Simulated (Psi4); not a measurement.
Property calculation, with input and output: ZnClF

The run: property calculation of ZnClF, SMILES [F][Zn][Cl]. Method and program: PBE0/def2-TZVPP, RKS, dispersion D4 (Psi4 1.11).

The geometry was optimised with PBE0/def2-TZVP.

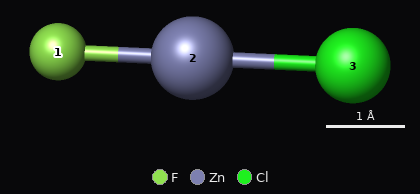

The structure as given in the input (ball-and-stick view, seen at a tilt; atoms are numbered from 1 in the order of the input). Sticks mark near contacts.

The input (calc.py)
```python
import psi4

psi4.set_memory(3300000000)
psi4.set_num_threads(2)
psi4.set_output_file('output.dat', False)

with open('clfzn.xyz') as f:
    atoms = ''.join(f.readlines()[2:])
molecule = psi4.geometry('0 1\n' + atoms + 'symmetry c1')

psi4.set_options({
    'scf_type': 'df',
    'dft_radial_points': 99,
    'dft_spherical_points': 590,
})

e, wfn = psi4.energy("pbe0-d4/def2-TZVPP", return_wfn=True)
psi4.oeprop(wfn, "DIPOLE", "MULLIKEN_CHARGES", "LOWDIN_CHARGES", "WIBERG_LOWDIN_INDICES", title="PBE0-D4")
print('E =', round(e, 9))
```

File clfzn.xyz
```
3
ClFZn
F      0.379710    -1.974140    -0.176280
Zn     0.234060    -0.259290     0.073230
Cl     0.061340     1.784930     0.371180
```

Launch command:
```bash
python calc.py
```

Log
```
Psi4 1.11 release

   => Loading Basis Set <=

    Name: DEF2-TZVPP
    Role: ORBITAL
    Keyword: BASIS

   => PBE0-D4(BJ,EEQ)ATM: Empirical Dispersion <=

        a1 =       0.400856
        a2 =       5.029288
       alp =      16.000000
        s6 =       1.000000
        s8 =       1.200655
        s9 =       1.000000
        ga =       3.000000
        gc =       2.000000
        wf =       6.000000

         ---------------------------------------------------------
                                   SCF
                              RKS Reference
                        2 Threads,   3147 MiB Core
         ---------------------------------------------------------

  ==> Geometry <==

    Molecular point group: c1
    Full point group: Cs

    Geometry (in Angstrom), charge = 0, multiplicity = 1:

       Center              X                  Y                   Z               Mass
    ------------   -----------------  -----------------  -----------------  -----------------
         F            0.002954246825    -2.073654619419    -0.000000000000    18.998403162730
         ZN           0.000217542219    -0.334639899657    -0.000000000000    63.929142010000
         CL          -0.002002732554     1.738386120363     0.000000000000    34.968852682000

  Running in c1 symmetry.

  Rotational constants: A = 2771952.43958  B =      0.08666  C =      0.08666 [cm^-1]
  Rotational constants: A = 83101043532.01172  B =   2597.96646  C =   2597.96638 [MHz]
  Nuclear repulsion =  233.585762555889801

  Charge       = 0
  Multiplicity = 1
  Electrons    = 56
  Nalpha       = 28
  Nbeta        = 28

  ==> Algorithm <==

  SCF Algorithm Type is DF.
  DIIS enabled.
  MOM disabled.
  Fractional occupation disabled.
  Guess Type is SAD.
  Energy threshold   = 1.00e-06
  Density threshold  = 1.00e-06
  Integral threshold = 1.00e-12

  ==> Primary Basis <==

  Basis Set: DEF2-TZVPP
    Blend: DEF2-TZVPP
    Number of shells: 43
    Number of basis functions: 137
    Number of Cartesian functions: 164
    Spherical Harmonics?: true
    Max angular momentum: 4

  ==> DFT Potential <==

   => LibXC <=

    Version 7.1.2

   => Composite Functional: PBE0-D4BJEEQATM <=

    PBE0-d4bjeeqatm Hyb-GGA Exchange-Correlation Functional

    Deriv               =              1
    GGA                 =           TRUE
    Meta                =          FALSE

    Exchange Hybrid     =           TRUE
    MP2 Hybrid          =          FALSE

   => Exchange Functionals <=

    0.7500   Perdew, Burke & Ernzerhof

   => Exact (HF) Exchange <=

    0.2500               HF

   => Correlation Functionals <=

    1.0000   Perdew, Burke & Ernzerhof

   => LibXC Density Thresholds  <==

    XC_HYB_GGA_XC_PBEH:  1.00E-15

   => Molecular Quadrature <=

    Radial Scheme          =       TREUTLER
    Pruning Scheme         =           NONE
    Nuclear Scheme         =       TREUTLER

    Blocking Scheme        =         OCTREE
    BS radius alpha        =              1
    Pruning alpha          =              1
    Radial Points          =             99
    Spherical Points       =            590
    Total Points           =         167210
    Total Blocks           =           1340
    Max Points             =            256
    Max Functions          =            130
    Weights Tolerance      =       1.00E-15

   => Loading Basis Set <=

    Name: (DEF2-TZVPP AUX)
    Role: JKFIT
    Keyword: DF_BASIS_SCF

  ==> Integral Setup <==

  DFHelper Memory: AOs need 0.068 GiB; user supplied 1.901 GiB.
  SCF_SUBTYPE=INCORE selected. In-core MEM_DF algorithm will be used.
  Using in-core AOs.

  ==> MemDFJK: Density-Fitted J/K Matrices <==

    J tasked:                   Yes
    K tasked:                   Yes
    wK tasked:                   No
    Memory [MiB]:              1946
    Algorithm:                 Core
    Schwarz Cutoff:           1E-12
    Mask sparsity (%):       7.9599
    Fitting Condition:        1E-10

   => Auxiliary Basis Set <=

  Basis Set: (DEF2-TZVPP AUX)
    Blend: DEF2-UNIVERSAL-JKFIT
    Number of shells: 121
    Number of basis functions: 469
    Number of Cartesian functions: 625
    Spherical Harmonics?: true
    Max angular momentum: 6

  Cached 100.0% of DFT collocation blocks in 0.404 [GiB].

  Minimum eigenvalue in the overlap matrix is 6.0880333723E-03.
  Reciprocal condition number of the overlap matrix is 1.5518194627E-03.
    Using symmetric orthogonalization.

  ==> Pre-Iterations <==

  SCF Guess: Superposition of Atomic Densities via on-the-fly atomic UHF (no occupation information).

   -------------------------
    Irrep   Nso     Nmo
   -------------------------
     A        137     137
   -------------------------
    Total     137     137
   -------------------------

  ==> Iterations <==

                           Total Energy        Delta E     RMS |[F,P]|

   @DF-RKS iter SAD: -2336.08193127199502   -2.33608e+03   0.00000e+00
   @DF-RKS iter   1: -2336.38575700389720   -3.03826e-01   3.04597e-02 ADIIS/DIIS
   @DF-RKS iter   2: -2290.40648388547652    4.59793e+01   6.87565e-02 ADIIS/DIIS
   @DF-RKS iter   3: -2338.86539616043456   -4.84589e+01   1.00015e-02 ADIIS/DIIS
   @DF-RKS iter   4: -2339.04308900429942   -1.77693e-01   2.28889e-03 ADIIS/DIIS
   @DF-RKS iter   5: -2339.08126155943501   -3.81726e-02   1.34581e-03 ADIIS/DIIS
   @DF-RKS iter   6: -2339.08825813958993   -6.99658e-03   4.15308e-04 ADIIS/DIIS
   @DF-RKS iter   7: -2339.08914083584932   -8.82696e-04   1.92096e-04 ADIIS/DIIS
   @DF-RKS iter   8: -2339.08930494585002   -1.64110e-04   3.12449e-05 DIIS
   @DF-RKS iter   9: -2339.08930936240540   -4.41656e-06   6.87379e-06 DIIS
   @DF-RKS iter  10: -2339.08930954407606   -1.81671e-07   1.00120e-06 DIIS
   @DF-RKS iter  11: -2339.08930954994048   -5.86442e-09   1.15674e-07 DIIS
  Energy and wave function converged.

  ==> Post-Iterations <==

   Electrons on quadrature grid:
      Ntotal   =   55.9999995741 ; deviation = -4.259e-07

    Orbital Energies [Eh]
    ---------------------

    Doubly Occupied:

       1A   -347.667964     2A   -101.705234     3A    -42.407474
       4A    -37.349353     5A    -37.349353     6A    -37.345195
       7A    -24.723648     8A     -9.531451     9A     -7.263041
      10A     -7.258446    11A     -7.258446    12A     -4.955785
      13A     -3.332727    14A     -3.332727    15A     -3.327516
      16A     -1.152601    17A     -0.841788    18A     -0.594487
      19A     -0.590520    20A     -0.590520    21A     -0.586194
      22A     -0.586194    23A     -0.427180    24A     -0.403316
      25A     -0.396042    26A     -0.396042    27A     -0.346392
      28A     -0.346392

    Virtual:

      29A     -0.065622    30A     -0.008448    31A     -0.008448
      32A      0.073953    33A      0.121871    34A      0.165492
      35A      0.165492    36A      0.216105    37A      0.216105
      38A      0.255625    39A      0.294382    40A      0.294382
      41A      0.357520    42A      0.382932    43A      0.382932
      44A      0.448684    45A      0.448684    46A      0.475721
      47A      0.579358    48A      0.579359    49A      0.600570
      50A      0.703717    51A      0.762698    52A      0.762698
      53A      0.988570    54A      1.063661    55A      1.144947
      56A      1.144947    57A      1.151900    58A      1.151901
      59A      1.447109    60A      1.741190    61A      1.741191
      62A      1.783953    63A      1.838979    64A      1.838979
      65A      1.917071    66A      2.001618    67A      2.001619
      68A      2.034412    69A      2.034412    70A      2.081842
      71A      2.081842    72A      2.089389    73A      2.089389
      74A      2.241196    75A      2.245638    76A      2.245638
      77A      2.286219    78A      2.286219    79A      2.312617
      80A      2.312617    81A      2.757292    82A      2.869678
      83A      3.307447    84A      3.307447    85A      3.386458
      86A      3.813362    87A      3.813362    88A      3.823044
      89A      3.823045    90A      3.913614    91A      3.913617
      92A      3.946743    93A      4.177994    94A      4.330495
      95A      4.748263    96A      4.748263    97A      4.865414
      98A      4.865414    99A      5.399184   100A      6.913194
     101A      6.913196   102A      6.928427   103A      6.928427
     104A      6.945239   105A      6.945239   106A      6.976820
     107A      8.062315   108A      8.062325   109A      8.138788
     110A      8.138788   111A      8.231393   112A      8.321824
     113A      8.321826   114A      8.434721   115A      8.434721
     116A      8.800924   117A     10.749936   118A     10.749936
     119A     11.030310   120A     14.199356   121A     14.199366
     122A     14.203276   123A     14.203276   124A     14.205313
     125A     14.205319   126A     14.209372   127A     14.209372
     128A     14.236957   129A     14.972851   130A     14.972851
     131A     14.979805   132A     14.979808   133A     15.014844
     134A     15.014844   135A     15.162633   136A     24.814453
     137A     56.937044

    Final Occupation by Irrep:
              A
    DOCC [    28 ]
    NA   [    28 ]
    NB   [    28 ]

  @DF-RKS Final Energy: -2339.08930954994048

   => Energetics <=

    Nuclear Repulsion Energy =            233.5857625558898008
    One-Electron Energy =               -3723.1281251990512828
    Two-Electron Energy =                1233.1104489124240899
    DFT Exchange-Correlation Energy =     -82.6560365530257997
    Empirical Dispersion Energy =          -0.0013592661770116
    VV10 Nonlocal Energy =                  0.0000000000000000
    Total Energy =                      -2339.0893095499404808

Computation Completed

Properties will be evaluated at   0.000000,   0.000000,   0.000000 [a0]

Properties computed using the SCF density matrix

 Multipole Moments:

 ------------------------------------------------------------------------------------
     Multipole            Electronic (a.u.)      Nuclear  (a.u.)        Total (a.u.)
 ------------------------------------------------------------------------------------

 L = 1.  Multiply by 2.5417464519 to convert [e a0] to [Debye]
 Dipole X            :          0.0006683           -0.0017612           -0.0010928
 Dipole Y            :         -1.3466798            1.6071657            0.2604859
 Dipole Z            :         -0.0000000            0.0000000           -0.0000000
 Magnitude           :                                                    0.2604882

 ------------------------------------------------------------------------------------

	total time  =          5 seconds =       0.08 minutes

Properties will be evaluated at   0.000000,   0.000000,   0.000000 [a0]

Properties computed using the PBE0-D4 density matrix

 Multipole Moments:

 ------------------------------------------------------------------------------------
     Multipole            Electronic (a.u.)      Nuclear  (a.u.)        Total (a.u.)
 ------------------------------------------------------------------------------------

 L = 1.  Multiply by 2.5417464519 to convert [e a0] to [Debye]
 Dipole X            :          0.0006683           -0.0017612           -0.0010928
 Dipole Y            :         -1.3466798            1.6071657            0.2604859
 Dipole Z            :         -0.0000000            0.0000000           -0.0000000
 Magnitude           :                                                    0.2604882

 ------------------------------------------------------------------------------------
  Mulliken Charges: (a.u.)
   Center  Symbol    Alpha    Beta     Spin     Total
       1     F     4.74127  4.74127  0.00000 -0.48254
       2    ZN    14.60580 14.60580  0.00000  0.78841
       3    CL     8.65293  8.65293  0.00000 -0.30587

   Total alpha = 28.00000, Total beta = 28.00000, Total charge =  0.00000

  Lowdin Charges: (a.u.)
   Center  Symbol    Alpha    Beta     Spin     Total
       1     F     4.65939  4.65939  0.00000 -0.31878
       2    ZN    14.88022 14.88022  0.00000  0.23956
       3    CL     8.46039  8.46039  0.00000  0.07922

  Total alpha = 28.00000, Total beta = 28.00000, Total charge =  0.00000

  Wiberg Bond Indices using Orthogonal Lowdin Orbitals:

  Irrep: 1 Size: 3 x 3

                 1                   2                   3

    1     0.00000000000000     1.27313571233005     0.04284562373003
    2     1.27313571233005     0.00000000000000     1.81449945057237
    3     0.04284562373003     1.81449945057237     0.00000000000000

  Atomic Valences:

 #  #
 Irrep: 1
      1:    1.315981336060087
      2:    3.087635162902421
      3:    1.857345074302400
```

Standard output
```
E = -2339.08930955
```

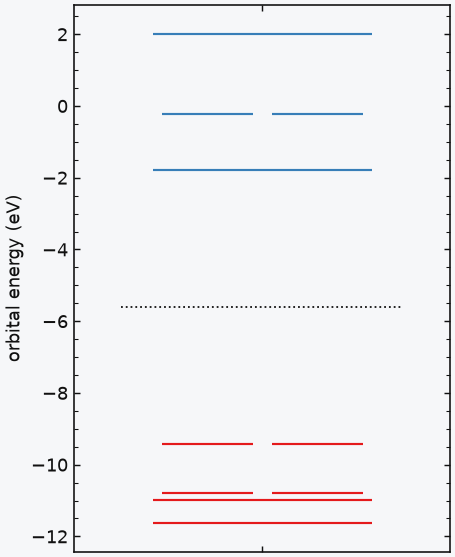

Orbital energies near the frontier; the dotted line parts filled from empty levels, and levels within 0.02 eV of each other stand side by side. Highest filled −9.43 eV, lowest empty −1.79 eV, 7.64 eV apart.

Summary

- outcome: converged
- total energy: −2339.089310 hartree
- dispersion energy: −0.001359 hartree
- basis functions: 137
- HOMO: −9.43 eV
- LUMO: −1.79 eV
- dipole moment: 0.66 D
- hardware: 2 threads of Intel Xeon (Granite Rapids), 64 GiB of memory available, shared host
- wall time: 6 s (CPU time 14 s)
- peak memory: 0.8 GiB
